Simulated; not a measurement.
## What SbP (model cell, started as CsCl type) distorts into

Wanted: the energy along a soft mode of SbP (model cell, started as CsCl type) and the structure at the end.

Program: an electronic-structure code. Level of theory: DFT PBEsol, scalar-relativistic, plane waves, PAW. Results are calculated unless marked as measured.

The structure was built from a prototype and need not be the compound's stable phase.

### Step 1. Set-up

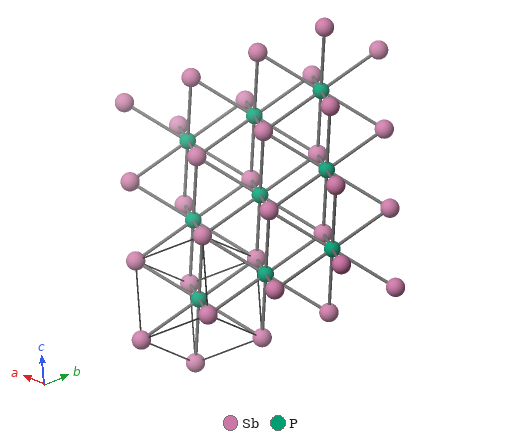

The cell as given, from a free direction (antimony pink, phosphorus teal). 1×3×3 cells are drawn. Some periodic images of atoms are drawn too.

### Step 2. Phonons on a q mesh

The cell comes from relaxations at this level that are not shown. Stability and thermal properties need the whole zone. Linear response on a 4×4×4 q mesh gives force constants as far as a supercell of that size would.

input.yaml reads:

```yaml
crystal:
  lattice:
    - [3.4073349826, 0.0, 0.0]
    - [0.0, 3.4073349826, 0.0]
    - [0.0, 0.0, 3.4073349826]
  atoms:
    - { symbol: Sb, position: [0.0, 0.0, 0.0] }
    - { symbol: P, position: [0.5, 0.5, 0.5] }
kpoints:
  mp_grid: { grid: [12, 12, 12] }
hamiltonian:
  xc: pbesol
scf:
  occupations: { method: methfessel_paxton, width: 0.15 }
output:
  eigenvalues: true
phonons:
  method: dfpt
  qmesh: [4, 4, 4]
  temperatures: { t_max: 1000, t_step: 50 }
  qpath:
    path:
      - [[0.0, 0.0, 0.0], [0.0, 0.5, 0.0], [0.5, 0.5, 0.0], [0.0, 0.0, 0.0], [0.5, 0.5, 0.5], [0.0, 0.5, 0.0]]
      - [[0.5, 0.5, 0.5], [0.5, 0.5, 0.0]]
    npoints: 10
```

Run with:

```
$ dft run input.yaml --threads 4 --pin off --max-ram 7168MiB --backend cpu --events-out ev --progress --plain --runs-dir out
```

Numbers of over 12 decimals in the logs are rounded to 6 here.

The program printed:

```text
Engine: dft, aarch64-unknown-linux-gnu
Pseudopotentials: kind: paw
Pseudopotential: Sb, paw, valence charge 15, recommended cutoff 420 eV (normal), Sb.paw
Pseudopotential: P, paw, valence charge 5, recommended cutoff 420 eV (normal), P.paw
Functional definition: PBEsol
  exchange = pbesol_x
  correlation = pbesol_c
Crystal: 2 atoms, lattice volume = 39.559 Å³
Basis set: ecut = 420 eV, 751 PW (Γ), exchange–correlation on 48×48×48 points (8 copies of the dense FFT grid, shifted against one another)
Bands: 14, of which v1, the nominal top of the filled ones, is band 10 counted from 1 (9 counted from 0)
Symmetry: 48 space group operations
k-points: 84 of 1728
Non-local potential: Sb, projectors of the file, l = 0: 2, l = 1: 2, l = 2: 2, l = 3: 2
Non-local potential: P, projectors of the file, l = 0: 2, l = 1: 2, l = 2: 2
PAW form: soft (Blöchl's): semilocal exchange-correlation on the pseudo side does not see the compensation charge
PAW frozen core: Sb, regenerated for the run's functional, and the local potential with it (the file was generated under x = pbe(κ = 0.804, μ = 0.219515), c = pbe(β = 0.066725))
PAW frozen core: P, regenerated for the run's functional, and the local potential with it (the file was generated under x = pbe(κ = 0.804, μ = 0.219515), c = pbe(β = 0.066725))
PAW one-centre angular grid: Sb, 590 points (default); XC on 64 Gauss nodes
PAW one-centre angular grid: P, 110 points (default); XC on 64 Gauss nodes
Initial density: superposition of atomic densities (neutral atoms: chi_scale 0, normalization atom), corrected by the library's trained network
Initial wavefunctions: pseudopotential atomic-orbital guess
Functional: x = pbesol(κ = 0.804, μ = 0.123457), c = pbesol(β = 0.046)
SCF iter   1: F=—  HF=-7147.366550 eV  |F-HF|=—  |Δ(HF+E_count)|=         —  Δρ=7.32e-3  dr2=4.40e-2  ethr=1.77e-3  ⟨swp⟩=5.4  Hψ=6776  notcnv=0
preconditioner: auto → none  [metal: Δε(μ)=0.016 eV  Ē_g=9.622 eV  σ=0.150 eV  W_gap=0.09  n_scr=6 (ndim 8)  ℏωp=18.7 eV  f_vac=0.000  D(μ)=1.07/eV (n_scr^D=6)  sad-step TF]
SCF iter   2: F=—  HF=-7147.361218 eV  |F-HF|=—  |Δ(HF+E_count)|=   5.33e-3  S|Δr|=    0.00e0  Δρ=5.70e-3  dr2=2.81e-2  ethr=2.20e-4  ⟨swp⟩=1.0  Hψ=1849  notcnv=0
SCF iter   3: F=—  HF=-7147.354161 eV  |F-HF|=—  |Δ(HF+E_count)|=   7.06e-3  S|Δr|=    0.00e0  Δρ=1.84e-3  dr2=2.98e-3  ethr=1.40e-4  ⟨swp⟩=1.1  Hψ=1177  notcnv=0
SCF iter   4: F=—  HF=-7147.353588 eV  |F-HF|=—  |Δ(HF+E_count)|=   5.73e-4  S|Δr|=    0.00e0  Δρ=2.48e-4  dr2=2.84e-5  ethr=1.49e-5  ⟨swp⟩=2.0  Hψ=1477  notcnv=0
SCF iter   5: F=—  HF=-7147.353576 eV  |F-HF|=—  |Δ(HF+E_count)|=   1.23e-5  S|Δr|=    0.00e0  Δρ=7.58e-5  dr2=7.44e-7  ethr=1.42e-7  ⟨swp⟩=2.0  Hψ=2008  notcnv=0
SCF iter   6: F=—  HF=-7147.353575 eV  |F-HF|=—  |Δ(HF+E_count)|=   7.76e-7  S|Δr|=    0.00e0  Δρ=1.14e-5  dr2=1.06e-7  ethr=3.72e-9  ⟨swp⟩=2.0  Hψ=2033  notcnv=0
SCF iter   7: F=—  HF=-7147.353575 eV  |F-HF|=—  |Δ(HF+E_count)|=   2.80e-8  S|Δr|=    0.00e0  Δρ=1.78e-6  dr2=2.72e-9  ethr=5.30e-10  ⟨swp⟩=1.9  Hψ=1384  notcnv=0
SCF iter   8: F=—  HF=-7147.353575 eV  |F-HF|=—  |Δ(HF+E_count)|=  6.68e-10  S|Δr|=    0.00e0  Δρ=1.84e-7  dr2=2.08e-11  ethr=1.36e-11  ⟨swp⟩=2.0  Hψ=1469  notcnv=0
SCF iter   9: F=-7147.353575 eV  HF=-7147.353575 eV  |F-HF|=9.09e-13  |Δ(HF+E_count)|=  5.46e-12  S|Δr|=    0.00e0  Δρ=1.85e-8  dr2=1.46e-13  ethr=1.00e-12  ⟨swp⟩=8.0  Hψ=6127  notcnv=0
SCF 1 converged in 9 iterations: F = -7147.353575 eV  dr2 = 1.46e-13
  greatest PAW one-centre occupation: 0.997 electrons in one spin orbital (limit 2), on the Sb atom at site 0 (counted from 0), in its partial waves of l = 2
Initial density: read from a saved state, or passed on in memory by an earlier SCF of this step, an earlier step, the calling program or the single point that the run made first
iter 1 solved again at ethr=7.73e-8 eV; its pass at ethr=3.10e-3 eV (dr2=1.55e-5 eV) is discarded
SCF iter   1: F=—  HF=-7147.353576 eV  |F-HF|=—  |Δ(HF+E_count)|=         —  Δρ=6.76e-7  dr2=9.65e-11  ethr=7.73e-8  ⟨swp⟩=3.8  Hψ=10525  notcnv=0
eigensolver tolerance schedule: the retry pair's looser diagonalisation over-reported the residual by 160259.94 of it (diagonalisation noise at an unbounded share of the residual, at the tolerance the schedule requests for it); recorded, not acted on — ethr = c·dr2/N_el stays at c = 1.0e-1
preconditioner: auto → none  [metal: Δε(μ)=0.036 eV  Ē_g=9.624 eV  σ=0.150 eV  W_gap=0.20  n_scr=6 (ndim 8)  ℏωp=18.7 eV  f_vac=0.000  D(μ)=1.14/eV (n_scr^D=6)]
SCF iter   2: F=—  HF=-7147.353575 eV  |F-HF|=—  |Δ(HF+E_count)|=   5.41e-7  S|Δr|=    0.00e0  Δρ=5.36e-7  dr2=6.80e-11  ethr=1.00e-12  ⟨swp⟩=3.3  Hψ=2717  notcnv=0
SCF iter   3: F=—  HF=-7147.353575 eV  |F-HF|=—  |Δ(HF+E_count)|=  3.55e-11  S|Δr|=    0.00e0  Δρ=2.92e-7  dr2=1.88e-11  ethr=1.00e-12  ⟨swp⟩=1.0  Hψ=1182  notcnv=0
SCF iter   4: F=-7147.353575 eV  HF=-7147.353575 eV  |F-HF|=9.09e-12  |Δ(HF+E_count)|=  7.28e-12  S|Δr|=    0.00e0  Δρ=1.42e-7  dr2=3.96e-12  ethr=1.00e-12  ⟨swp⟩=4.3  Hψ=3618  notcnv=0
SCF 2 converged in 4 iterations: F = -7147.353575 eV  dr2 = 3.96e-12
phonons: the bands overlap, so this run is a metal and interpolates without the dipole-dipole term. If the crystal is really an insulator or semiconductor, its LO-TO splitting is missing
NSCF: frozen V_eff on 84 k-points
WARN: eigensolver did not converge in 3 slots of this pass, the one above among them; of largest residual over every band (k=81): 1 band(s) unlocked (lowest unlocked band 13, counted from 0; max residual 3.14e-5 eV among the unlocked bands, 3.14e-5 eV over every band); of lowest unlocked band (k=81): band 13
NSCF: frozen V_eff on 196 k-points
DFPT response loops at q = (0, 0, 0) (fractional): preconditioner auto → Kerker (q_TF=auto, 2.435 Å⁻¹) (partly filled bands, converged f_vac=0.000); β = 1.00, the filter's whole step (`scf.mixing.beta` (0.50) is not read by the response loops under this deck's `scf.mixing.preconditioner`; to damp them name `kerker` or `kerker_dos`, under which they read `scf.mixing.beta`, and type it under 1.00, their step now; both keys bind the ground state too); Broyden in place of MSR1
NSCF: frozen V_eff on 1176 k-points
DFPT response loops at q = (0, 0, 0.25) (fractional): mixed as the last ones told, above
NSCF: frozen V_eff on 686 k-points
DFPT response loops at q = (0, 0, -0.5) (fractional): mixed as the last ones told, above
NSCF: frozen V_eff on 2016 k-points
DFPT response loops at q = (0, 0.25, 0.25) (fractional): mixed as the last ones told, above
NSCF: frozen V_eff on 1176 k-points
DFPT response loops at q = (0, 0.25, -0.5) (fractional): mixed as the last ones told, above
NSCF: frozen V_eff on 686 k-points
DFPT response loops at q = (0, -0.5, -0.5) (fractional): mixed as the last ones told, above
NSCF: frozen V_eff on 1872 k-points
DFPT response loops at q = (0.25, 0.25, 0.25) (fractional): mixed as the last ones told, above
NSCF: frozen V_eff on 2016 k-points
DFPT response loops at q = (0.25, 0.25, -0.5) (fractional): mixed as the last ones told, above
NSCF: frozen V_eff on 1176 k-points
DFPT response loops at q = (0.25, -0.5, -0.5) (fractional): mixed as the last ones told, above
NSCF: frozen V_eff on 392 k-points
DFPT response loops at q = (-0.5, -0.5, -0.5) (fractional): mixed as the last ones told, above
SCF converged after 9 iterations
Stability not checked: this state was not tested for a lower state beside it, because cold or Methfessel-Paxton smearing, or corrected tetrahedra, fill the levels in a way that the test cannot read (fill_not_monotonic; see scf.lower_state_search)
Free energy (F): -7147.353575 eV
Harris-Foulkes:  -7147.353575 eV  (|F-HF|=9.09e-13)
Internal energy: -7147.353937 eV  (E = F + TS)
E sigma→0 (E₀):  -7147.353665 eV
Entropy (-TS):   0.000362 eV (0.181 meV/atom)
Fermi energy:    11.929160 eV
--- Per-component energies (eV) ---
  E_band       = -111.410793
  E_kinetic    = 276.930024
  E_local      = -1507.055897  (includes V_loc(G=0)·N_el)
  E_nonlocal   = 397.735419
  E_hartree    = 689.584063
  E_xc         = -198.916637
  E_vxc        = -157.891153  (∫ρ·V_xc dr)
  E_paw        = -5053.002691  (= ΣΔE_a)
  E_vpaw       = -500.297327  (= ΣTr[D̂ρ^β])
  E_aug_tail   = 0.000001  (compensation charges beyond the density's cutoff)
  E_ewald      = -1753.006171
  E_core_change = 0.377953  (= ΣΔE_core)
  E_smearing   = 0.000362  (= −TS)
  E_closure    = -0.000000  (closes the sum)
  Σ components = -7147.353575   (vs F -7147.353575, Δ=0.00e0)
--- Band table (eV; the first three rows and the last of 84) ---
  k-point 0: bands = [... 6 lower, 6.9155, 9.6852, 9.6852, 9.6852, 14.9456, 14.9456, 18.5027, 18.5027]
  k-point 1: bands = [... 6 lower, 6.4993, 9.7283, 9.7716, 9.7716, 15.0222, 15.4907, 18.1563, 18.1733]
  k-point 2: bands = [... 6 lower, 5.4795, 9.9138, 10.0284, 10.0284, 15.2511, 16.4087, 17.3301, 17.3301]
  k-point 83: bands = [... 6 lower, 5.0699, 8.5798, 8.5798, 8.5798, 8.7281, 8.7281, 8.7281, 28.0563]
--- Phonons (Γ-DFPT): 2 representative perturbations + reference (Σ response iterations 5) ---
  ASR residual: 2.507e-5 → 0.000e0 eV/Å²; symmetrization residual: 5.521e-6 eV/Å²
  ASR residual per site (eV/Å²): 1.69e-5 2.51e-5
  Γ frequencies (cm⁻¹): -45.15 -45.15 -45.15 0.00 0.00 0.00
--- Phonons (arbitrary-q DFPT): 10 irreducible q on the 4×4×4 mesh ---
  q = [0.0000, 0.0000, 0.0000] (star 1, of the zone-centre solve; hermiticity 5.96e-5, symmetrization 1.18e-10): -45.15 -45.15 -45.15 -0.00 -0.00 0.00
  q = [0.0000, 0.0000, 0.2500] (star 6, 4 solved perturbations in 1848 linear systems a pass and spin channel, the states on 588 of 1728 k-point pairs; hermiticity 6.48e-6, symmetrization 2.11e-12): -82.89 -82.89 38.33 38.33 55.53 114.69
  q = [0.0000, 0.0000, -0.5000] (star 3, 4 solved perturbations in 1078 linear systems a pass and spin channel, the states on 343 of 1728 k-point pairs; hermiticity 2.06e-8, symmetrization 1.06e-8): -29.74 -29.74 -17.21 -17.21 131.46 195.96
  q = [0.0000, 0.2500, 0.2500] (star 12, 4 solved perturbations in 3108 linear systems a pass and spin channel, the states on 1008 of 1728 k-point pairs; hermiticity 7.40e-6, symmetrization 8.90e-13): -82.68 -80.17 19.75 68.08 70.24 143.83
  q = [0.0000, 0.2500, -0.5000] (star 12, 6 solved perturbations on 588 of 1728 k-point pairs; hermiticity 3.03e-6, symmetrization 6.87e-9): -112.27 -45.45 63.75 94.07 114.13 154.09
  q = [0.0000, -0.5000, -0.5000] (star 3, 4 solved perturbations in 1078 linear systems a pass and spin channel, the states on 343 of 1728 k-point pairs; hermiticity 8.98e-7, symmetrization 1.91e-10): -150.84 -72.51 50.66 50.66 80.63 80.63
  q = [0.2500, 0.2500, 0.2500] (star 8, 2 solved perturbations on 936 of 1728 k-point pairs; hermiticity 7.66e-6, symmetrization 3.28e-12): 58.24 70.16 70.16 95.51 108.73 108.73
  q = [0.2500, 0.2500, -0.5000] (star 12, 4 solved perturbations in 3108 linear systems a pass and spin channel, the states on 1008 of 1728 k-point pairs; hermiticity 3.59e-6, symmetrization 6.18e-9): 39.57 71.24 78.51 105.00 135.95 150.44
  q = [0.2500, -0.5000, -0.5000] (star 6, 4 solved perturbations in 1848 linear systems a pass and spin channel, the states on 588 of 1728 k-point pairs; hermiticity 7.43e-7, symmetrization 2.04e-8): 48.48 91.21 91.21 96.93 122.23 122.23
  q = [-0.5000, -0.5000, -0.5000] (star 1, 2 solved perturbations on 196 of 1728 k-point pairs; hermiticity 1.73e-10, symmetrization 8.63e-11): 105.29 105.29 105.29 181.75 181.75 181.75
  sum rule: each row above includes the acoustic sum rule's correction from the zone centre's row sums; it moved no ω² by more than (0.47 cm⁻¹)²
  mesh force constants: q→R imaginary residual 6.77e-19; ASR residual 2.507e-5 → 0.000e0 eV/Å²; symmetrization residual 1.776e-15 eV/Å²
  interpolated dispersion: 62 rows × 6 modes
  density of states and harmonic sums: on the 20×20×20 q-mesh, interpolated from the force constants of a 4×4×4 supercell (no non-analytic term)
  largest difference from the sums on the solved wave vectors: F 1.02e-2 eV, S 2.06e-5 and C_V 1.03e-5 eV/K
  zero-point energy: 0.025650 eV/cell   skipped modes (ω ≤ 0): 419, of them read as no rigid motion or as one in doubt: 416 (1.432e0 modes/cell left out, lowest -150.84 cm⁻¹)   left out of the sums: 2.39e-1 of the cell's modes: C_V's classical limit lies that fraction below 3 k_B per atom; for a crystal, a wire or a layer, F and S can be off by more, and a phonons.interpolated_qmesh denser along its periods is the remedy for the sampling
```

It took 2.5 min on 4 threads of Arm Neoverse V2, shared host; peak memory 1.6 GiB; 9.6 min of CPU time.

Reading the cycles: dr2 is the Hartree energy of the density residual (eV), the measure of convergence; HF is the Harris–Foulkes estimate of the energy, which meets the free energy F at convergence.

This step gave:

* volume per atom: 19.78 Å³
* gap on the k-mesh: 0 eV
* sum-rule residual before enforcement: 2.51e-5 eV/Å²
* lowest frequency on the path: -150.8 cm⁻¹
* point group: m-3m
* highest frequency on the path or at a solved wavevector: 196 cm⁻¹
* highest optical mode at the zone centre (no LO-TO term): -45.15 cm⁻¹
* lowest optical zone-centre mode: -45.15 cm⁻¹
* lowest mode on the q mesh (acoustic modes at Γ apart): -150.8 cm⁻¹

Frequencies (cm⁻¹) solved at each irreducible wavevector; negative means imaginary. Frequencies by wavevector, by row:

```csv
q in reciprocal lattice units,star,mode 1,mode 2,mode 3,mode 4,mode 5,mode 6
0 0 0,1,-45.1,-45.1,-45.1,0,0,0
0 0 0.25,6,-82.9,-82.9,38.3,38.3,55.5,114.7
0 0 -0.5,3,-29.7,-29.7,-17.2,-17.2,131.5,196
0 0.25 0.25,12,-82.7,-80.2,19.8,68.1,70.2,143.8
0 0.25 -0.5,12,-112.3,-45.5,63.8,94.1,114.1,154.1
0 -0.5 -0.5,3,-150.8,-72.5,50.7,50.7,80.6,80.6
0.25 0.25 0.25,8,58.2,70.2,70.2,95.5,108.7,108.7
0.25 0.25 -0.5,12,39.6,71.2,78.5,105,135.9,150.4
0.25 -0.5 -0.5,6,48.5,91.2,91.2,96.9,122.2,122.2
-0.5 -0.5 -0.5,1,105.3,105.3,105.3,181.8,181.8,181.8
```

Interpolated from a 4×4×4 q mesh. The phonon branches at the labelled points (cm⁻¹):

```csv
point,branch 1,branch 2,branch 3,branch 4,branch 5,branch 6
Γ,-45,-45,-45,0,0,0
X,-30,-30,-17,-17,132,196
M,-151,-72,51,51,81,81
Γ,-45,-45,-45,0,0,0
R,105,105,105,182,182,182
X,-30,-30,-17,-17,132,196
jump to R,105,105,105,182,182,182
M,-151,-72,51,51,81,81
```

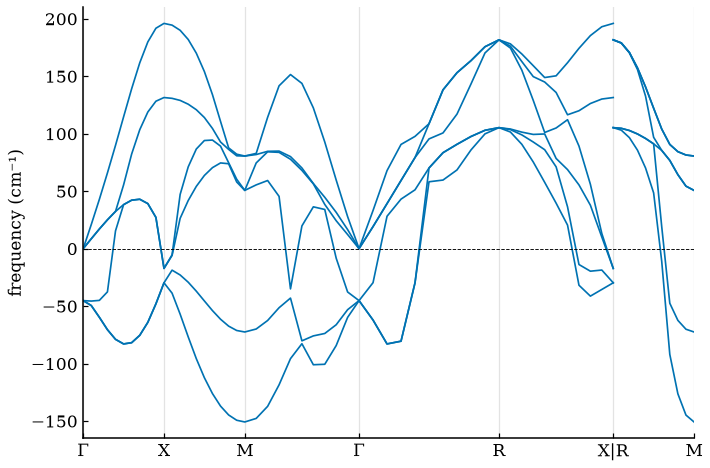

Phonon branches along the path.

Symmetry leaves 10 wavevectors to solve. The lowest mode among them, the acoustic zeros apart, lies at q = (0, -0.5, -0.5) and is imaginary, 150.8i cm⁻¹, so the energy falls along it.

### Step 3. The mode frozen in, largest atomic shift 0 Å

The mode followed lies at q = (0, 0.25, -0.5) with frequency 112.3i cm⁻¹, one of the unstable modes though not the softest. At small amplitude the distorted cell has space group no. 67 by a symmetry search on the positions. The undistorted cell that holds it gives the zero of energy on the same k mesh.

System of this step: SbP (model cell, started as CsCl type). Symmetry: Pm-3m, No. 221, cubic system. Conventional cell: a = 3.407 Å, b = 3.407 Å, c = 3.407 Å, α = 90.00°, β = 90.00°, γ = 90.00°. Sb has 8 P at 2.95 Å nearest. Nearest to P lie 8 Sb at 2.95 Å. Farther neighbours are not listed.

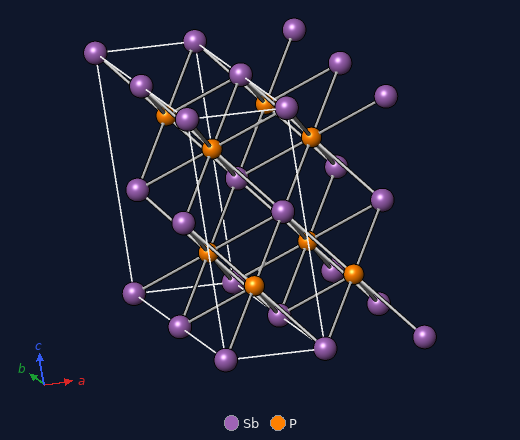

The cell of this step (antimony purple, phosphorus orange). 2×1×1 cells are drawn. Some periodic images of atoms are drawn too.

input.yaml reads:

```yaml
crystal:
  lattice:
    - [-3.4073349826, 0.0, 0.0]
    - [0.0, 0.0, -6.8146699652]
    - [0.0, -6.8146699652, -3.4073349826]
  atoms:
    - { symbol: Sb, position: [0.0, 0.75, 0.5] }
    - { symbol: Sb, position: [0.0, 0.25, 0.5] }
    - { symbol: Sb, position: [0.0, 0.5, 0.0] }
    - { symbol: Sb, position: [0.0, 0.0, 0.0] }
    - { symbol: P, position: [0.5, 0.625, 0.25] }
    - { symbol: P, position: [0.5, 0.125, 0.25] }
    - { symbol: P, position: [0.5, 0.375, 0.75] }
    - { symbol: P, position: [0.5, 0.875, 0.75] }
kpoints:
  mp_grid: { grid: [10, 6, 6] }
hamiltonian:
  xc: pbesol
scf:
  occupations: { method: methfessel_paxton, width: 0.15 }
output:
  forces: true
  stress: true
  eigenvalues: true
```

The program printed:

```text
[...]
Crystal: 8 atoms, lattice volume = 158.236 Å³
Basis set: ecut = 420 eV, 3119 PW (Γ), exchange–correlation on 48×96×108 points (8 copies of the dense FFT grid, shifted against one another)
Bands: 48, of which v1, the nominal top of the filled ones, is band 40 counted from 1 (39 counted from 0)
Symmetry: 32 space group operations
[...]
k-points: 78 of 360
[...]
k-point 0: bands = [... 36 lower, 12.0804, 12.0807, 12.4099, 12.4099, 12.7461, 13.5573, 13.5580, 14.3307, ... 4 higher]
  k-point 1: bands = [... 36 lower, 11.6629, 11.6632, 12.2373, 12.6014, 13.4574, 13.9126, 14.0456, 14.0998, ... 4 higher]
  k-point 2: bands = [... 36 lower, 11.0120, 11.6146, 12.1207, 12.7571, 13.1994, 13.6486, 14.3229, 14.5409, ... 4 higher]
  k-point 77: bands = [... 36 lower, 9.7229, 10.1209, 10.3017, 10.3033, 10.8357, 11.4217, 12.2028, 12.5898, ... 4 higher]
[key lines of the parts left out:]
SCF converged after 6 iterations
Free energy (F): -28589.398328 eV
Fermi energy:    11.929230 eV
P = ⅓ Tr σ = -0.2687 GPa (-2.687 kbar)
```

The job ended after 7.7 s (4 threads; peak memory 0.75 GiB; 30 s of CPU time).

This step gave:

```
pressure                         : -0.2687 GPa
energy from the undistorted cell : 0 meV/atom
```

The run ends at a pressure of -0.27 GPa.

### Step 4. The mode frozen in, largest atomic shift 0.32 Å

The atoms are moved along the unstable eigenvector, the largest shift by 0.32 Å, with the cell fixed.

input.yaml, the sections that differ from step 3:

```yaml
crystal:
  lattice:
    - [-3.4073349826, 0.0, 0.0]
    - [0.0, 0.0, -6.8146699652]
    - [0.0, -6.8146699652, -3.4073349826]
  atoms:
    - { symbol: Sb, position: [0.0, 0.75, 0.5] }
    - { symbol: Sb, position: [0.0, 0.25, 0.5] }
    - { symbol: Sb, position: [0.0, 0.5, 0.0] }
    - { symbol: Sb, position: [0.0, 0.0, 0.0] }
    - { symbol: P, position: [0.5939150397, 0.625, 0.25] }
    - { symbol: P, position: [0.4060849603, 0.125, 0.25] }
    - { symbol: P, position: [0.4060849603, 0.375, 0.75] }
    - { symbol: P, position: [0.5939150397, 0.875, 0.75] }
# kpoints, hamiltonian, scf, output: as in step 3
```

The program printed:

```text
[...]
Crystal: 8 atoms, lattice volume = 158.236 Å³
Basis set: ecut = 420 eV, 3119 PW (Γ), exchange–correlation on 48×96×108 points (8 copies of the dense FFT grid, shifted against one another)
Bands: 48, of which v1, the nominal top of the filled ones, is band 40 counted from 1 (39 counted from 0)
Symmetry: 8 space group operations
[...]
k-points: 78 of 360
[...]
k-point 0: bands = [... 36 lower, 11.6299, 11.9631, 12.1420, 12.9027, 12.9853, 13.3597, 13.3676, 14.5351, ... 4 higher]
  k-point 1: bands = [... 36 lower, 11.2970, 11.8825, 12.0394, 12.6777, 13.2466, 13.6685, 13.7199, 14.3090, ... 4 higher]
  k-point 2: bands = [... 36 lower, 11.4432, 11.6584, 12.1250, 12.6411, 12.8100, 13.8273, 14.4675, 14.6627, ... 4 higher]
  k-point 77: bands = [... 36 lower, 9.4994, 9.8236, 10.1697, 10.3757, 10.9604, 11.4544, 12.4389, 12.6496, ... 4 higher]
[key lines of the parts left out:]
SCF converged after 6 iterations
Free energy (F): -28589.522749 eV
Fermi energy:    11.981686 eV
P = ⅓ Tr σ = 2.3208 GPa (23.208 kbar)
```

It took 8.2 s on 4 threads; peak memory 0.76 GiB.

This step gave:

* pressure: 2.321 GPa
* energy from the undistorted cell: -15.57 meV/atom

The energy, extrapolated to zero smearing, is -15.57 meV/atom against the undistorted cell.

The run ends at a pressure of 2.32 GPa, with forces up to 0.28 eV/Å.

(Continued in part 2 of 3.)

[Logs are printed without paths, hosts, clocks, repeated set-up lines and the standing remarks that a program may print on its own settings, such as how far it seeks lower states.]

[Hosts, paths, dates, database ids (printed as entryN), source tags and the programs' standing remarks are cut or masked in the printed files.]
